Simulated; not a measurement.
**MoS2: a failed or faulty run and its cure**

System: MoS2 (slab, 6 atoms in the cell).
Method of run A: DFT, PBE, dispersion d3bj, plane waves, PAW, PAW set soft_1, no spin polarisation.

Some settings of this run were made unusual or wrong on purpose. Text and figures count atoms from 1; the logs count them from 0 in places.

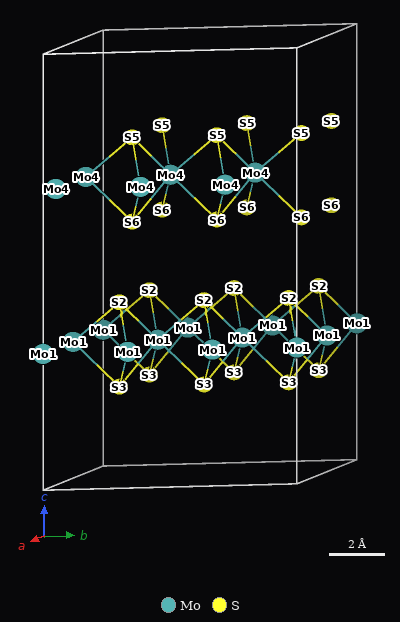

Figure 1. The structure (ball-and-stick view of the 2 × 3 repeat of the cell, with the vacuum cut short, seen slightly off an axis; atoms are numbered from 1 in the order of the input). An atom can appear more than once, as a periodic image.

**Input file, run A**
```yaml
crystal:
  lattice:
    - [3.1540370666, 0.0, 0.0]
    - [-1.5770185333, 2.7314762241, 0.0]
    - [0.0, 0.0, 23.7698267392]
  atoms:
    - { symbol: Mo, position: [0.0, 0.0, 0.2552587678] }
    - { symbol: S, position: [0.3333333333, 0.6666666667, 0.321201894] }
    - { symbol: S, position: [0.3333333333, 0.6666666667, 0.1893156416] }
    - { symbol: Mo, position: [0.8888888889, -0.8888888889, 0.5108312394] }
    - { symbol: S, position: [1.2222222222, -0.2222222222, 0.5767743657] }
    - { symbol: S, position: [1.2222222222, -0.2222222222, 0.4448881132] }
basis:
  ecutwfc: "80 eV"
kpoints:
  mp_grid: { grid: [9, 9, 1] }
hamiltonian:
  xc: pbe
  pseudopotentials: { kind: paw, paw: { folder: soft_1 } }
  dispersion: d3bj
scf:
  occupations: { method: gaussian, width: 0.05 }
  max_iter: 50
output:
  forces: true
  eigenvalues: true
efield:
  axis: 3
  dipole_correction: true
  ramp_width: 0.04
```

Command:
```bash
dft run input.yaml --threads 2 --pin off --max-ram 6144MiB --backend cpu --events-out ev --progress --plain --runs-dir out
```

Hardware: 2 threads of Intel Xeon @ 2.50GHz (Skylake/Cascade Lake), 189 GiB of memory available, shared host.

**Output, shortened to warnings, some set-up lines, iterations and results (run A)**
```
Warning: basis.ecutwfc = 80 eV is below the records' recommended 420 eV, and the density's cutoff is lower with it unless basis.ecutrho_ratio is high enough to keep the records' density cutoff: compare with a run at a higher cutoff
WARN: efield: at this solve's end the planar-averaged density reaches 5.24e-4 e/Å³ inside the ramp window [0.8210, 0.9451] (bound 1e-5 e/Å³); the window's nearer edge stands 5.80 Å from this solve's nearest atom along the axis. Its work functions, free energy, forces, stress, dipole, levels and responses can be off, and this figure does not tell by how much. The cell may have no vacuum along …
Basis set: ecut = 80 eV, 311 PW (Γ), exchange–correlation on 20×20×144 points (8 copies of the dense FFT grid, shifted against one another)
Symmetry: 2 space group operations
k-points: 25 of 81 (time reversal used)
Initial density: superposition of atomic densities (neutral atoms: chi_scale 0, normalization atom)
[...]
SCF iter   1: F=—  HF=-13338.971579 eV  |F-HF|=—  |Δ(HF+E_count)|=         —  Δρ=2.83e-1  dr2=2.03e2  ethr=3.10e-3  p=-0.002 e·Å  D=-1.75e-3 V/Å  ΔV_dip=0.04 eV  …
SCF iter   2: F=—  HF=-13273.879269 eV  |F-HF|=—  |Δ(HF+E_count)|=    6.51e1  Δρ=1.99e-1  dr2=3.58e2  ethr=3.10e-3  p=-0.017 e·Å  D=-1.47e-2 V/Å  ΔV_dip=0.35 eV  …
SCF iter   3: F=—  HF=-13221.969902 eV  |F-HF|=—  |Δ(HF+E_count)|=    5.19e1  Δρ=5.40e-2  dr2=2.25e1  ethr=3.10e-3  p=0.003 e·Å  D=2.23e-3 V/Å  ΔV_dip=-0.05 eV  …
SCF iter   4: F=—  HF=-13217.289270 eV  |F-HF|=—  |Δ(HF+E_count)|=    4.68e0  Δρ=1.71e-2  dr2=1.63e0  ethr=3.10e-3  p=0.059 e·Å  D=5.25e-2 V/Å  ΔV_dip=-1.25 eV  …
SCF iter   5: F=—  HF=-13217.690013 eV  |F-HF|=—  |Δ(HF+E_count)|=   4.01e-1  Δρ=1.52e-2  dr2=5.65e0  ethr=3.10e-3  p=-0.127 e·Å  D=-1.12e-1 V/Å  ΔV_dip=2.67 eV  …
[... 6 lines ...]
SCF iter  12: F=—  HF=-13216.989318 eV  |F-HF|=—  |Δ(HF+E_count)|=   4.23e-6  Δρ=2.88e-5  dr2=2.39e-6  ethr=4.04e-8  p=-0.000 e·Å  D=-3.41e-4 V/Å  ΔV_dip=0.01 eV  …
SCF iter  13: F=—  HF=-13216.989318 eV  |F-HF|=—  |Δ(HF+E_count)|=   2.57e-7  Δρ=1.23e-5  dr2=3.38e-7  ethr=4.60e-9  p=-0.000 e·Å  D=-3.21e-4 V/Å  ΔV_dip=0.01 eV  …
SCF iter  14: F=—  HF=-13216.989318 eV  |F-HF|=—  |Δ(HF+E_count)|=   2.01e-8  Δρ=4.05e-6  dr2=1.18e-7  ethr=1.92e-10  p=-0.000 e·Å  D=-3.04e-4 V/Å  ΔV_dip=0.01 eV  …
SCF iter  15: F=-13216.989318 eV  HF=-13216.989318 eV  |F-HF|=2.90e-9  |Δ(HF+E_count)|=   2.13e-8  Δρ=1.41e-6  dr2=4.45e-9  ethr=1.92e-10  p=-0.000 e·Å  D=-3.13e-4 V/Å  …
SCF 1 converged in 15 iterations: F = -13216.989318 eV  dr2 = 4.45e-9
SCF converged after 15 iterations
Free energy (F): -13216.989318 eV
Harris-Foulkes:  -13216.989318 eV  (|F-HF|=2.90e-9)
Internal energy: -13216.989318 eV  (E = F + TS)
E sigma→0 (E₀):  -13216.989318 eV
Fermi energy:    4.005157 eV
Dipole field:    D = -0.000281 V/Å  (p = -0.000318 e·Å, saw-weighted, corrected)
Work function:   Φ+ = 7.1572 eV (in doubt: plateau slope 1.7e-1 eV/Å)   Φ− = 7.1555 eV (in doubt: plateau slope 1.6e-1 eV/Å)
Levels:          The Fermi level and band energies are counted from a zero that moves with the ramp; work functions are not
Vacuum region:   at the solve's end the planar-averaged density reaches 5.24e-4 e/Å³ inside the ramp window [0.8210, 0.9451] (bound 1e-5 e/Å³)
--- Per-component energies (eV) ---
  E_band       = -925.901153
  E_kinetic    = 1130.675697
  E_local      = -33685.067213  (includes V_loc(G=0)·N_el)
  E_nonlocal   = 272.764497
  E_hartree    = 16149.242903
  E_xc         = -690.617884
  E_vxc        = -751.295429  (∫ρ·V_xc dr)
  E_paw        = -8719.450487  (= ΣΔE_a)
  E_vpaw       = -191.490850  (= ΣTr[D̂ρ^β])
  E_aug_tail   = 0.020682  (compensation charges beyond the density's cutoff)
  E_efield     = 0.000000  (sawtooth field / dipole correction)
  E_vefield    = 0.000000  (∫n·V_field dr)
  E_ewald      = 12327.690514
  E_disp       = -2.248026  (pairwise vdW)
  E_smearing   = -0.000000  (= −TS)
  E_closure    = 0.000000  (closes the sum)
  Σ components = -13216.989318   (vs F -13216.989318, Δ=0.00e0)
--- Forces (eV/Å), atoms counted from 1 ---
  atom   1  Mo     0.03207492    -0.01851847     0.22476404
  atom   2  S      0.21189368    -0.12233687    -2.41768029
  atom   3  S     -0.00618709     0.00357212     1.90618337
  atom   4  Mo    -0.02441134     0.01409390    -0.22584947
  atom   5  S     -0.00086734     0.00050076    -1.90444695
  atom   6  S     -0.21191483     0.12234908     2.42920391
  max |Σ_I F_I| component: 1.22e-2 eV/Å
```

Question: Diagnose this run and give a change of the input that cures it.

Answer: A setting was made wrong on purpose: a cutoff far too low (`basis.ecutwfc`). The plane-wave basis is far from complete, so energies, forces and above all the stress are wrong. The program still converged, but the numbers can't be taken as results for the intended system. The program warns: the cutoff is below the recommended one; the density in the vacuum is higher than it should be, so vacuum levels may be off.

A run of the same system that converges differs from this input as follows (lines with − go, lines with + come):
```diff
-  ecutwfc: "80 eV"
+  ecutwfc: 420
-  max_iter: 50
```

**Output, shortened to warnings, some set-up lines, iterations and results (run B)**
```
Basis set: ecut = 420 eV, 3943 PW (Γ), exchange–correlation on 48×48×320 points (8 copies of the dense FFT grid, shifted against one another)
Symmetry: 2 space group operations
k-points: 25 of 81 (time reversal used)
Initial density: superposition of atomic densities (neutral atoms: chi_scale 0, normalization atom)
[...]
SCF iter   1: F=—  HF=-13530.586570 eV  |F-HF|=—  |Δ(HF+E_count)|=         —  Δρ=6.37e-2  dr2=1.27e1  ethr=3.10e-3  p=0.000 e·Å  D=7.93e-7 V/Å  ΔV_dip=-0.00 eV  …
SCF iter   2: F=—  HF=-13533.770121 eV  |F-HF|=—  |Δ(HF+E_count)|=    3.18e0  Δρ=9.22e-2  dr2=4.97e1  ethr=3.10e-3  p=-0.002 e·Å  D=-1.34e-3 V/Å  ΔV_dip=0.03 eV  …
SCF iter   3: F=—  HF=-13528.410358 eV  |F-HF|=—  |Δ(HF+E_count)|=    5.36e0  Δρ=3.34e-2  dr2=3.93e0  ethr=3.10e-3  p=-0.001 e·Å  D=-7.96e-4 V/Å  ΔV_dip=0.02 eV  …
SCF iter   4: F=—  HF=-13528.312892 eV  |F-HF|=—  |Δ(HF+E_count)|=   9.75e-2  Δρ=1.63e-2  dr2=6.84e0  ethr=3.10e-3  p=0.003 e·Å  D=2.66e-3 V/Å  ΔV_dip=-0.06 eV  …
SCF iter   5: F=—  HF=-13527.719241 eV  |F-HF|=—  |Δ(HF+E_count)|=   5.94e-1  Δρ=6.22e-3  dr2=1.31e-1  ethr=3.10e-3  p=-0.001 e·Å  D=-6.90e-4 V/Å  ΔV_dip=0.02 eV  …
SCF iter   6: F=—  HF=-13527.712839 eV  |F-HF|=—  |Δ(HF+E_count)|=   6.40e-3  Δρ=1.48e-3  dr2=9.40e-3  ethr=2.52e-4  p=-0.001 e·Å  D=-1.26e-3 V/Å  ΔV_dip=0.03 eV  …
SCF iter   7: F=—  HF=-13527.711801 eV  |F-HF|=—  |Δ(HF+E_count)|=   1.04e-3  Δρ=5.17e-4  dr2=8.69e-4  ethr=1.81e-5  p=0.001 e·Å  D=1.10e-3 V/Å  ΔV_dip=-0.03 eV  …
SCF iter   8: F=—  HF=-13527.711870 eV  |F-HF|=—  |Δ(HF+E_count)|=   6.89e-5  Δρ=3.55e-4  dr2=6.02e-4  ethr=1.67e-6  p=-0.002 e·Å  D=-1.89e-3 V/Å  ΔV_dip=0.04 eV  …
SCF iter   9: F=—  HF=-13527.711888 eV  |F-HF|=—  |Δ(HF+E_count)|=   1.86e-5  Δρ=1.87e-4  dr2=1.19e-4  ethr=1.16e-6  p=-0.001 e·Å  D=-7.20e-4 V/Å  ΔV_dip=0.02 eV  …
SCF iter  10: F=—  HF=-13527.711899 eV  |F-HF|=—  |Δ(HF+E_count)|=   1.11e-5  Δρ=8.38e-5  dr2=6.65e-6  ethr=2.29e-7  p=-0.000 e·Å  D=-4.39e-4 V/Å  ΔV_dip=0.01 eV  …
SCF iter  11: F=—  HF=-13527.711788 eV  |F-HF|=—  |Δ(HF+E_count)|=   1.12e-4  Δρ=4.33e-5  dr2=2.15e-6  ethr=1.28e-8  p=-0.000 e·Å  D=-3.92e-4 V/Å  ΔV_dip=0.01 eV  …
SCF iter  12: F=—  HF=-13527.711792 eV  |F-HF|=—  |Δ(HF+E_count)|=   4.42e-6  Δρ=1.59e-5  dr2=5.85e-7  ethr=4.14e-9  p=-0.000 e·Å  D=-3.67e-4 V/Å  ΔV_dip=0.01 eV  …
SCF iter  13: F=-13527.711793 eV  HF=-13527.711793 eV  |F-HF|=2.87e-8  |Δ(HF+E_count)|=   6.59e-7  Δρ=3.68e-6  dr2=3.08e-8  ethr=1.92e-10  p=-0.000 e·Å  D=-3.62e-4 V/Å  …
SCF 1 converged in 13 iterations: F = -13527.711793 eV  dr2 = 3.08e-8
SCF converged after 13 iterations
Free energy (F): -13527.711793 eV
Harris-Foulkes:  -13527.711793 eV  (|F-HF|=2.87e-8)
Internal energy: -13527.711793 eV  (E = F + TS)
E sigma→0 (E₀):  -13527.711793 eV
Fermi energy:    3.716563 eV
Dipole field:    D = -0.000347 V/Å  (p = -0.000393 e·Å, saw-weighted, corrected)
Work function:   Φ+ = 4.7506 eV   Φ− = 4.7424 eV
Levels:          The Fermi level and band energies are counted from a zero that moves with the ramp; work functions are not
--- Per-component energies (eV) ---
  E_band       = -712.866791
  E_kinetic    = 1270.107423
  E_local      = -34693.343165  (includes V_loc(G=0)·N_el)
  E_nonlocal   = 433.983548
  E_hartree    = 16702.867573
  E_xc         = -709.474706
  E_vxc        = -772.231864  (∫ρ·V_xc dr)
  E_paw        = -8857.295041  (= ΣΔE_a)
  E_vpaw       = -357.123883  (= ΣTr[D̂ρ^β])
  E_aug_tail   = 0.000088  (compensation charges beyond the density's cutoff)
  E_efield     = 0.000000  (sawtooth field / dipole correction)
  E_vefield    = 0.000000  (∫n·V_field dr)
  E_ewald      = 12327.690514
  E_disp       = -2.248026  (pairwise vdW)
  E_smearing   = -0.000000  (= −TS)
  E_closure    = 0.000000  (closes the sum)
  Σ components = -13527.711793   (vs F -13527.711793, Δ=0.00e0)
--- Forces (eV/Å), atoms counted from 1 ---
  atom   1  Mo     0.02497108    -0.01441706    -0.01019132
  atom   2  S      0.15929967    -0.09197171    -0.43913931
  atom   3  S     -0.00383026     0.00221140     0.00221080
  atom   4  Mo    -0.02283889     0.01318604     0.00653112
  atom   5  S     -0.00061372     0.00035433    -0.00059254
  atom   6  S     -0.15698805     0.09063709     0.44118682
  max |Σ_I F_I| component: 5.56e-6 eV/Å
```

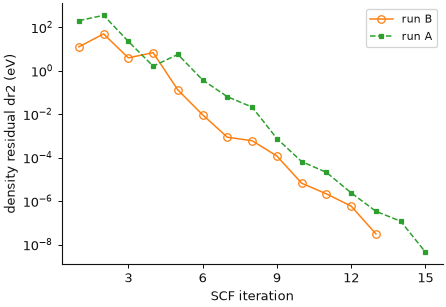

Figure 2. Convergence of the two runs: density residual dr2 against the SCF iteration. Run B takes 13 iterations in all, and run A takes 15.

**The two runs side by side**

```csv
quantity,run A,run B
outcome,converged,converged
free energy per atom (eV),−2202.8316,−2254.6186
gap on the mesh (eV),0.61,1.13
work function (eV),–,4.75
largest force (eV/Å),2.441,0.477
SCF iterations,15,13
irreducible k-points,25,25
plane waves at Γ,311,3943
wall time (shared host),7.7 s,29 s
```

The free energy of run B is 51787.1 meV per atom lower, which comes mainly from the change of cutoff or grids; a solver setting shouldn't move a converged energy. The gap on the mesh goes from 0.61 to 1.13 eV. The largest force goes from 2.441 to 0.477 eV/Å. More plane waves can only lower the energy of a fixed Hamiltonian, so the higher cutoff gives the lower value. The SCF takes 13 iterations against 15. The plane waves at Γ go from 311 to 3943. On the same kind of shared host run B took about 3.7 times as long.
